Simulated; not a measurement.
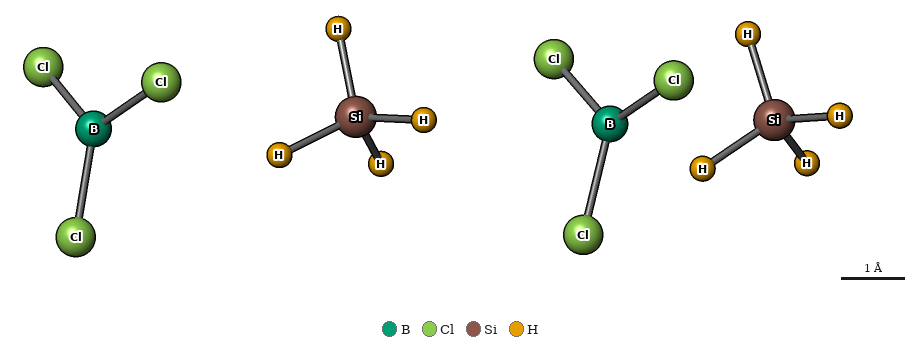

Two geometries of BSiH₄Cl₃, drawn at one scale. One is the start of a relaxation, the other its converged end. A ball-and-stick model, seen at a tilt.

All numbers below come from an electronic-structure code, RHF/def2-mTZVP. Set-up: no spin polarisation; force threshold 0.03 eV/Å; at most 50 steps.

> Which one is relaxed?

The left one is the relaxed one. The run was meant to prepare an end point of a later path (reaction) calculation, from a guessed geometry; whether the relaxed structure still is that end point isn't judged here. After 15 accepted moves (19 points after the start) the energy has fallen by 0.496 eV. Largest force component: 1.4 eV/Å at the start, 0.011 eV/Å at the end. The line search rejected the trial steps at points 8, 9, 12, 15 of the run, counted from 0. The forces were under the threshold at step 6 (counted from 0), but the run went on from there. The largest move after the best rigid fit is that of the B atom, 1.08 Å. Largest moves by element: B 1.08 Å, Cl 0.98 Å, H 0.93 Å, Si 0.80 Å. Near-neighbour distances that change, for instance: B–Cl 1.821 → 1.749 Å, H–Si 1.463 → 1.475 Å. Among the angles between lasting bonds that change: H–Si–H 107.3° → 109.3°. Cost: 21 s on 4 threads of Arm Neoverse V1 (shared host), peak memory 0.28 GiB.
